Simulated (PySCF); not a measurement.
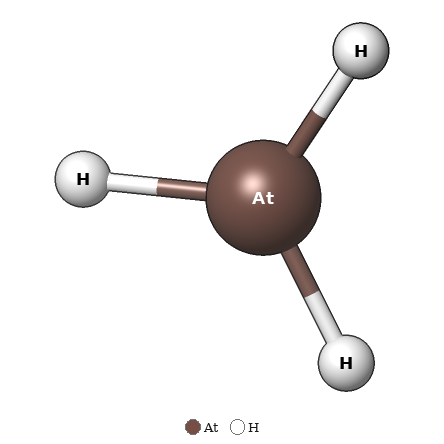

The computed geometry is a stationary point of PBE0/def2-TZVP with core potentials, a saddle point of order 2. Properties computed with RKS-based PBE0, At def2-TZVP with ECP60, H def2-TZVP; scalar-relativistic core potentials; density fitting (PySCF 2.14.0).

Estimate the HOMO energy (Kohn–Sham orbital).

Answer. −6.02 eV.

Estimate the mean static polarisability.

Answer. 55.4 bohr³.

Estimate the LUMO energy (Kohn–Sham orbital).

Answer. −1.79 eV.

This isn't the lowest structure that the search found: a singlet minimum of C2v symmetry lies 84 kJ/mol lower at the level of the geometry.

Timing: one of the runs behind this, made with PySCF (4 atoms in its input), took 6 s of wall time on 4 threads (processor not recorded).
